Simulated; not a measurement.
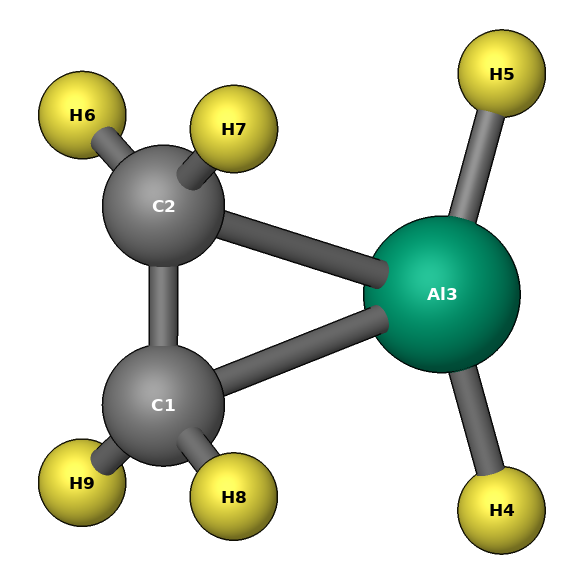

The questions are on Mulliken charges. State: charge +1, singlet. The computed structure is the end point of a PBE0-D4/def2-TZVP optimisation. No frequency run is at hand to confirm it as a minimum. Properties computed with RKS PBE0-D4/def2-TZVP.

List the Mulliken charges.

```json
{"atom": "C1", "value (e)": "−0.23"}
{"atom": "C2", "value (e)": "−0.24"}
{"atom": "Al3", "value (e)": "0.49"}
{"atom": "H4", "value (e)": "0.04"}
{"atom": "H5", "value (e)": "0.04"}
{"atom": "H6", "value (e)": "0.22"}
{"atom": "H7", "value (e)": "0.22"}
{"atom": "H8", "value (e)": "0.22"}
{"atom": "H9", "value (e)": "0.22"}
```

Mulliken values depend strongly on the basis set and can even reverse the polarity of a bond.

Timing: the PBE0-D4/def2-TZVP run behind this (9 atoms in its input) needed 68 s (wall time) on 2 threads of Arm Neoverse V1. The host was shared with other jobs. The program was a development build.
